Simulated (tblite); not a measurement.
# Geometry relaxation, with input and output: C$_{3}$H$_{9}$N$_{3}$Si$_{2}$ (part 1 of 4)

The run: geometry relaxation of C$_{3}$H$_{9}$N$_{3}$Si$_{2}$. Method and program: GFN2-xTB geometry optimisation, gas phase (tblite 0.8.0).

It belongs to a series of runs on one base structure; here: constitutional isomer.

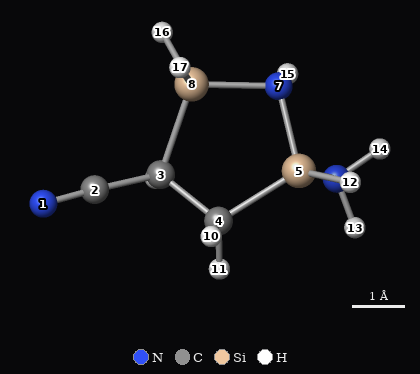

The input geometry (ball-and-stick view, seen at a tilt; atoms are numbered from 1 in the order of the input).

### Key numbers

- outcome: converged
- total energy: −632.8972 eV
- hardware: 1 CPU thread, shared host
- wall time: 1.7 s
- peak memory: 0.18 GiB

### The input
```
{"job": {"kind": "relax", "xc": "GFN2-xTB", "basis": "xTB"}, "charge": 0, "multiplicity": 1}
N     -3.416800    -1.628700     0.927500
C     -2.417800    -1.266600     0.477400
C     -1.117400    -0.843900    -0.059400
C     -0.023900    -0.768900     1.003100
Si     1.172000     0.537700     0.448900
N      2.399400    -0.066200    -0.540600
N      0.425100     1.488400    -0.759900
Si    -1.199000     0.924500    -0.774300
H     -0.813200    -1.522100    -0.867400
H     -0.438600    -0.487900     1.992300
H      0.447100    -1.757500     1.143300
H      1.773200     1.356800     1.500700
H      3.010300    -0.664200     0.023400
H      3.000800     0.716800    -0.815200
H      0.852500     1.226100    -1.634700
H     -1.673300     0.939500    -2.170100
H     -1.987500     1.828200     0.094900
```

The first line tells a small driver script what to run in tblite; the rest is the geometry in Å.

Launch command:
```bash
OMP_NUM_THREADS=1 python <driver script> task.json out
```

### Log
```
step      E/eV     max force
  0    -632.05283    2.566
  1    -632.23992    1.355
  2    -632.28624    3.104
  3    -632.37956    0.925
  4    -632.45153    0.989
  5    -632.54879    0.491
  6    -632.58284    0.502
  7    -632.62862    0.409
  8    -632.65448    0.442
  9    -632.67492    0.398
 10    -632.69549    0.403
 11    -632.71393    0.346
 12    -632.72764    0.302
 13    -632.74033    0.244
 14    -632.75285    0.323
 15    -632.76279    0.400
 16    -632.77396    0.292
 17    -632.78407    0.261
 18    -632.79363    0.291
 19    -632.80483    0.324
 20    -632.81491    0.271
 21    -632.82178    0.420
 22    -632.82569    0.379
 23    -632.83347    0.335
 24    -632.84160    0.428
 25    -632.85048    0.333
 26    -632.85506    0.268
 27    -632.85844    0.133
 28    -632.86052    0.270
 29    -632.86304    0.099
 30    -632.86513    0.117
 31    -632.86620    0.105
 32    -632.86700    0.095
 33    -632.86793    0.075
 34    -632.86881    0.071
 35    -632.86964    0.075
 36    -632.87041    0.074
 37    -632.87132    0.068
 38    -632.87242    0.064
 39    -632.87347    0.058
 40    -632.87423    0.060
 41    -632.87480    0.057
 42    -632.87544    0.074
 43    -632.87638    0.092
 44    -632.87755    0.090
 45    -632.87858    0.066
 46    -632.87928    0.053
 47    -632.87986    0.050
 48    -632.88054    0.071
 49    -632.88127    0.090
 50    -632.88184    0.069
 51    -632.88222    0.045
 52    -632.88254    0.047
 53    -632.88291    0.055
 54    -632.88333    0.074
 55    -632.88378    0.067
 56    -632.88431    0.062
 57    -632.88499    0.076
 58    -632.88582    0.082
 59    -632.88663    0.067
 60    -632.88731    0.060
 61    -632.88798    0.060
 62    -632.88884    0.071
 63    -632.88999    0.091
 64    -632.89132    0.097
 65    -632.89238    0.071
 66    -632.89297    0.054
 67    -632.89329    0.040
 68    -632.89358    0.054
 69    -632.89385    0.040
 70    -632.89408    0.043
 71    -632.89435    0.032
 72    -632.89456    0.026
 73    -632.89484    0.030
 74    -632.89502    0.033
 75    -632.89515    0.026
 76    -632.89524    0.023
 77    -632.89531    0.018
 78    -632.89539    0.022
 79    -632.89548    0.024
 80    -632.89558    0.019
 81    -632.89564    0.017
 82    -632.89569    0.016
 83    -632.89573    0.016
 84    -632.89579    0.016
 85    -632.89588    0.020
 86    -632.89595    0.019
 87    -632.89599    0.015
 88    -632.89602    0.013
 89    -632.89606    0.013
 90    -632.89610    0.017
 91    -632.89613    0.017
 92    -632.89616    0.012
 93    -632.89618    0.011
 94    -632.89621    0.012
 95    -632.89624    0.014
 96    -632.89628    0.016
 97    -632.89633    0.016
 98    -632.89638    0.015
 99    -632.89642    0.017
100    -632.89646    0.016
101    -632.89651    0.017
102    -632.89658    0.020
103    -632.89667    0.020
104    -632.89676    0.017
105    -632.89681    0.017
106    -632.89683    0.041
107    -632.89685    0.040
108    -632.89689    0.012
109    -632.89696    0.031
110    -632.89699    0.023
111    -632.89701    0.013
112    -632.89704    0.020
113    -632.89708    0.035
114    -632.89713    0.036
115    -632.89716    0.019
116    -632.89717    0.006
```

### Trajectory as extended XYZ (Å, eV, eV/Å), 47 of the 117 frames kept, from step=0 to step=116
```
17
Properties=species:S:1:pos:R:3:forces:R:3 step=0 energy=-632.05283
N    -3.4168   -1.6287    0.9275    0.9690   0.4850  -0.4620
C    -2.4178   -1.2666    0.4774    0.4330  -0.3370  -0.0530
C    -1.1174   -0.8439   -0.0594   -1.3490  -0.1400   0.3590
C    -0.0239   -0.7689    1.0031   -0.2890  -0.9380   0.9170
Si    1.1720    0.5377    0.4489    0.7560   0.8350   1.3660
N     2.3994   -0.0662   -0.5406    2.4560  -0.7380   0.0820
N     0.4251    1.4884   -0.7599   -0.8210   0.1930  -0.5120
Si   -1.1990    0.9245   -0.7743   -1.5640   0.8560  -0.6230
H    -0.8132   -1.5221   -0.8674   -0.1800  -0.0500   0.2090
H    -0.4386   -0.4879    1.9923    0.0300  -0.1720  -0.5090
H     0.4471   -1.7575    1.1433   -0.1940   0.2890   0.0280
H     1.7732    1.3568    1.5007   -0.3690   0.1720   0.2520
H     3.0103   -0.6642    0.0234   -0.0770  -0.0720  -0.6510
H     3.0008    0.7168   -0.8152   -0.2160  -0.5230  -0.2520
H     0.8525    1.2261   -1.6347    0.1650   0.4920  -0.2360
H    -1.6733    0.9395   -2.1701    0.0030  -0.0680   0.2200
H    -1.9875    1.8282    0.0949    0.2460  -0.2830  -0.1350
17
Properties=species:S:1:pos:R:3:forces:R:3 step=3 energy=-632.37956
N    -3.3874   -1.6100    0.9127   -0.7790  -0.2380   0.3340
C    -2.3871   -1.2853    0.4715    0.3520   0.0090  -0.0980
C    -1.1565   -0.8396   -0.0485    0.7900   0.4190  -0.2380
C    -0.0379   -0.7914    1.0233    0.2690   0.5370  -0.5340
Si    1.2142    0.5600    0.4769   -0.4110  -0.1610  -0.3290
N     2.4622   -0.0826   -0.5276    0.2390  -0.1840   0.4930
N     0.3818    1.4792   -0.7733    0.0170  -0.5930   0.1120
Si   -1.2735    0.9597   -0.8026    0.3110  -0.4100   0.1500
H    -0.8292   -1.5196   -0.8492   -0.1490   0.0960   0.0900
H    -0.4454   -0.4974    1.9795   -0.2280  -0.0200   0.2640
H     0.4399   -1.7576    1.1479   -0.0840  -0.1790   0.0310
H     1.7562    1.3812    1.5327   -0.1630   0.3350   0.3850
H     3.0466   -0.7018    0.0099    0.3840  -0.2000  -0.2840
H     3.0121    0.7015   -0.8405    0.3760  -0.1780  -0.3030
H     0.8595    1.2604   -1.6462   -0.2170   0.4670   0.1710
H    -1.6810    0.9354   -2.1712   -0.3620  -0.0330  -0.5970
H    -1.9815    1.8200    0.0947   -0.3450   0.3340   0.3540
17
Properties=species:S:1:pos:R:3:forces:R:3 step=5 energy=-632.54879
N    -3.3868   -1.6022    0.9104   -0.1530  -0.1780   0.0780
C    -2.3701   -1.3063    0.4744    0.1720   0.3870   0.0110
C    -1.1383   -0.8106   -0.0533   -0.2940  -0.2450   0.1830
C    -0.0284   -0.7724    1.0094    0.1510  -0.0010   0.3000
Si    1.2272    0.5641    0.4731    0.1690   0.0090   0.2190
N     2.5103   -0.0927   -0.4870    0.1640   0.0730   0.2810
N     0.3520    1.4303   -0.7716    0.2740  -0.2020   0.0800
Si   -1.3109    0.9592   -0.8154    0.1070  -0.1270   0.0290
H    -0.8493   -1.5122   -0.8331    0.1520  -0.0220  -0.2930
H    -0.4645   -0.5070    1.9827    0.0840   0.0170  -0.2280
H     0.4265   -1.7660    1.1521   -0.1760   0.2960  -0.1320
H     1.7285    1.4212    1.5806   -0.3780  -0.1050  -0.2520
H     3.1119   -0.7528   -0.0125    0.1080   0.1480  -0.2320
H     3.0484    0.6730   -0.8800    0.1870  -0.4530  -0.0260
H     0.8501    1.3206   -1.6459   -0.1940   0.3640   0.0470
H    -1.7129    0.9300   -2.2112   -0.2210  -0.0050  -0.0550
H    -2.0007    1.8358    0.1174   -0.1520   0.0430  -0.0120
17
Properties=species:S:1:pos:R:3:forces:R:3 step=8 energy=-632.65448
N    -3.3840   -1.6095    0.9097    0.1220  -0.0330   0.0040
C    -2.3637   -1.2918    0.4907   -0.2440   0.0530   0.1080
C    -1.1390   -0.8103   -0.0447   -0.0230  -0.0260  -0.0880
C    -0.0166   -0.7545    1.0143   -0.2250  -0.0950  -0.1110
Si    1.2587    0.5623    0.4903    0.0220  -0.1480  -0.0110
N     2.5679   -0.0930   -0.4237    0.0740  -0.0050  -0.0550
N     0.3460    1.3654   -0.7609   -0.0170   0.0610  -0.0140
Si   -1.3346    0.9518   -0.8239    0.0770   0.0660   0.0340
H    -0.8523   -1.5029   -0.8448    0.0750   0.0660  -0.0190
H    -0.4736   -0.5081    1.9708    0.0650   0.1870   0.0990
H     0.4024   -1.7500    1.1429    0.1330  -0.0690  -0.0210
H     1.6612    1.4494    1.5985   -0.1880  -0.0190  -0.1480
H     3.1879   -0.7899   -0.0508    0.0120  -0.0320   0.1410
H     3.1052    0.6002   -0.9210    0.0820  -0.0840  -0.0370
H     0.8238    1.4208   -1.6433    0.0110   0.2800   0.0030
H    -1.7649    0.9248   -2.2410   -0.0180   0.0130   0.4410
H    -2.0313    1.8474    0.1270    0.0420  -0.2130  -0.3260
17
Properties=species:S:1:pos:R:3:forces:R:3 step=10 energy=-632.69549
N    -3.3841   -1.6213    0.9154   -0.0270   0.0300   0.0940
C    -2.3728   -1.2724    0.5026   -0.0150  -0.1760  -0.1160
C    -1.1445   -0.8161   -0.0458    0.0160   0.2070  -0.1060
C    -0.0256   -0.7537    1.0114   -0.0250  -0.0480  -0.0930
Si    1.2719    0.5476    0.4962   -0.1540  -0.1520  -0.3400
N     2.5970   -0.0933   -0.3983    0.0780  -0.1170  -0.1080
N     0.3511    1.3419   -0.7570   -0.0250   0.0880  -0.0860
Si   -1.3305    0.9485   -0.8218    0.1050  -0.0660   0.0580
H    -0.8444   -1.4945   -0.8567   -0.0770   0.0360   0.1330
H    -0.4698   -0.4924    1.9705    0.0330   0.1060   0.0630
H     0.4008   -1.7442    1.1352    0.0980  -0.1630   0.0640
H     1.6136    1.4564    1.5878   -0.0430   0.1020   0.0530
H     3.2178   -0.8020   -0.0573   -0.0110  -0.1560   0.2770
H     3.1372    0.5583   -0.9397    0.0140   0.1340  -0.0790
H     0.8099    1.4886   -1.6387    0.0780   0.2400   0.0950
H    -1.7909    0.9239   -2.2181   -0.0130   0.0040   0.2430
H    -2.0438    1.8365    0.1043   -0.0330  -0.0690  -0.1530
17
Properties=species:S:1:pos:R:3:forces:R:3 step=13 energy=-632.74033
N    -3.3829   -1.6289    0.9317   -0.0220   0.0330   0.0560
C    -2.3827   -1.2728    0.4992    0.0980  -0.1140  -0.1110
C    -1.1539   -0.8069   -0.0504    0.0380  -0.1200   0.1640
C    -0.0340   -0.7618    1.0047    0.1960   0.0110   0.0450
Si    1.2775    0.5206    0.4699    0.1060   0.0850  -0.0450
N     2.6394   -0.1082   -0.3853   -0.0120  -0.0750  -0.0640
N     0.3563    1.3299   -0.7656    0.1220   0.0650  -0.1590
Si   -1.3169    0.9399   -0.8134   -0.0510   0.0300   0.0090
H    -0.8462   -1.4828   -0.8554   -0.0970  -0.0530   0.0230
H    -0.4584   -0.4657    1.9699    0.0760  -0.0630  -0.1300
H     0.4051   -1.7530    1.1350   -0.1280  -0.0090   0.0740
H     1.5548    1.4688    1.5734   -0.0010  -0.1290  -0.1650
H     3.2451   -0.8291   -0.0300   -0.0920   0.0660   0.1550
H     3.1703    0.5249   -0.9653   -0.0760  -0.0450   0.1080
H     0.8067    1.5941   -1.6231    0.0580   0.1990   0.1200
H    -1.8225    0.9228   -2.1708   -0.0780  -0.0290  -0.2170
H    -2.0644    1.8201    0.0655   -0.1370   0.1490   0.1370
17
Properties=species:S:1:pos:R:3:forces:R:3 step=15 energy=-632.76279
N    -3.3800   -1.6271    0.9455    0.1060   0.0000  -0.0880
C    -2.3827   -1.2912    0.4874   -0.0380   0.0650   0.2270
C    -1.1534   -0.8050   -0.0418    0.0540  -0.1830   0.0340
C    -0.0217   -0.7653    1.0013    0.0550  -0.0130  -0.0210
Si    1.2880    0.5105    0.4423    0.1180   0.0700   0.1950
N     2.6651   -0.1282   -0.3824   -0.1190   0.0280  -0.0560
N     0.3614    1.3250   -0.7798    0.1480   0.0750  -0.3640
Si   -1.3146    0.9374   -0.8082   -0.1900   0.1830  -0.0850
H    -0.8596   -1.4797   -0.8476    0.0400  -0.1020  -0.1240
H    -0.4459   -0.4550    1.9598    0.1010  -0.0310  -0.0450
H     0.3975   -1.7637    1.1437   -0.0810   0.0250   0.0450
H     1.5195    1.4700    1.5562    0.0730  -0.1850  -0.2290
H     3.2576   -0.8466    0.0044   -0.0760   0.2050   0.0300
H     3.1864    0.5051   -0.9761   -0.0480  -0.2220   0.2170
H     0.8150    1.6828   -1.6079   -0.1340   0.0720   0.3110
H    -1.8495    0.9191   -2.1614    0.0010  -0.0430  -0.1250
H    -2.0900    1.8239    0.0545   -0.0120   0.0560   0.0770
17
Properties=species:S:1:pos:R:3:forces:R:3 step=18 energy=-632.79363
N    -3.3765   -1.6295    0.9511   -0.0020  -0.0240  -0.0140
C    -2.3770   -1.2939    0.5001    0.1510   0.1020   0.0990
C    -1.1465   -0.8165   -0.0379   -0.0220   0.1690  -0.1870
C    -0.0062   -0.7688    0.9944   -0.1130  -0.0330  -0.0710
Si    1.2952    0.5069    0.4292   -0.2340  -0.0710  -0.1570
N     2.6599   -0.1473   -0.3855   -0.0760  -0.1010  -0.0350
N     0.3675    1.3175   -0.8024   -0.1380  -0.1100  -0.0600
Si   -1.3211    0.9478   -0.8107   -0.0070  -0.0600  -0.0420
H    -0.8646   -1.4892   -0.8551    0.0200  -0.0160   0.0030
H    -0.4238   -0.4484    1.9490    0.0280   0.0420   0.0510
H     0.3858   -1.7713    1.1557    0.0810  -0.0520  -0.0010
H     1.5069    1.4534    1.5207    0.1820   0.1310   0.1380
H     3.2552   -0.8352    0.0397    0.0250   0.0060   0.1050
H     3.1971    0.4757   -0.9633    0.0770   0.0080  -0.0080
H     0.8184    1.7651   -1.5823   -0.1210   0.0680   0.1780
H    -1.8674    0.9118   -2.1675    0.0590  -0.0210   0.0170
H    -2.1099    1.8338    0.0550    0.0910  -0.0390  -0.0160
17
Properties=species:S:1:pos:R:3:forces:R:3 step=20 energy=-632.81491
N    -3.3682   -1.6328    0.9527    0.0360   0.0080   0.0800
C    -2.3628   -1.2867    0.5229    0.0520   0.0350  -0.1880
C    -1.1444   -0.8150   -0.0494   -0.0220   0.1110   0.0150
C    -0.0037   -0.7765    0.9833   -0.0290   0.0270   0.0120
Si    1.2857    0.4989    0.4091   -0.0970  -0.0340  -0.1530
N     2.6511   -0.1726   -0.3916    0.1010  -0.0950  -0.0290
N     0.3598    1.3016   -0.8281   -0.0380  -0.0700  -0.0230
Si   -1.3315    0.9549   -0.8183    0.0460  -0.2140   0.0220
H    -0.8663   -1.4990   -0.8629   -0.0560   0.0800   0.0820
H    -0.4008   -0.4384    1.9428   -0.0610   0.0140  -0.0260
H     0.3820   -1.7811    1.1654    0.0480   0.0350  -0.1060
H     1.5098    1.4481    1.4980    0.1650   0.1290   0.1290
H     3.2555   -0.8236    0.0798   -0.0430  -0.0340   0.1020
H     3.2134    0.4464   -0.9517   -0.0070   0.0410  -0.0370
H     0.8105    1.8471   -1.5448   -0.1900   0.0000   0.1930
H    -1.8785    0.9032   -2.1693    0.0150   0.0000  -0.0560
H    -2.1186    1.8374    0.0520    0.0800  -0.0320  -0.0150
17
Properties=species:S:1:pos:R:3:forces:R:3 step=23 energy=-632.83347
N    -3.3529   -1.6324    0.9604    0.0440   0.0090   0.0800
C    -2.3526   -1.2808    0.5235   -0.1770  -0.0270  -0.1030
C    -1.1439   -0.8053   -0.0555    0.0290  -0.1340   0.1180
C    -0.0041   -0.7791    0.9758    0.0790   0.0900   0.0310
Si    1.2780    0.4920    0.3845    0.2610   0.0880   0.1910
N     2.6539   -0.1998   -0.3973    0.0190   0.0810   0.0260
N     0.3471    1.2814   -0.8490    0.1140   0.0290  -0.0620
Si   -1.3415    0.9437   -0.8249   -0.0590   0.0150  -0.0500
H    -0.8741   -1.4981   -0.8603   -0.0030   0.0440  -0.0230
H    -0.3907   -0.4300    1.9355   -0.0850  -0.0170  -0.0260
H     0.3831   -1.7846    1.1614   -0.0100   0.0980  -0.1350
H     1.5279    1.4546    1.4902    0.0680  -0.1210  -0.1810
H     3.2542   -0.8207    0.1212   -0.0550   0.0020   0.0300
H     3.2258    0.4256   -0.9473   -0.0680  -0.0770   0.0330
H     0.7854    1.9137   -1.4989   -0.2060  -0.0290   0.1480
H    -1.8861    0.8960   -2.1770   -0.0040  -0.0060  -0.0500
H    -2.1164    1.8359    0.0479    0.0530  -0.0440  -0.0280
```

Hardware: one thread of Arm Neoverse N1. The machine was shared with other jobs.
